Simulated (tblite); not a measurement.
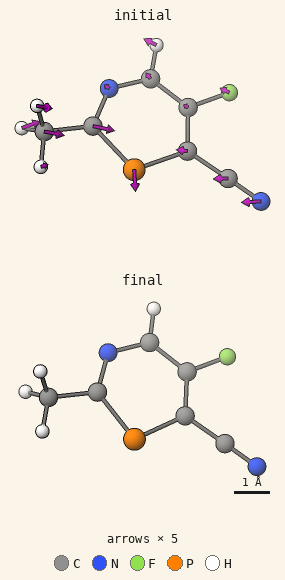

The structure of C6H4FN2P before (top) and after (bottom) a relaxation, at one scale. The purple arrows give the displacements, magnified 5 times.

Style: ball-and-stick. Shown at a tilt.

Computed with GFN2-xTB geometry optimisation, gas phase in tblite. 

What changed between the two?

Answer. The P atom moves most after the best rigid fit: 0.14 Å. By element the largest moves are P 0.14 Å, C 0.14 Å, N 0.13 Å, H 0.12 Å, F 0.07 Å. Near-neighbour distances that change, for instance: C–F 1.372 → 1.344 Å, C–N 1.166 → 1.146 Å, C–H 1.109 → 1.089 Å, C–C 1.372 → 1.392 Å. Bond angles that change, for instance: N–C–P 114.0° → 127.1°, C–P–C 109.4° → 98.6°, C–C–N 123.9° → 116.0°. Over 37 geometry steps the energy falls by 52.9 kJ/mol.

Timing: the GFN2-xTB geometry optimisation behind this (14 atoms in its input) took 0.26 s (wall time) on one thread of Arm Neoverse V1, with a peak memory of 0.18 GiB. The host was shared, so the time is rough.
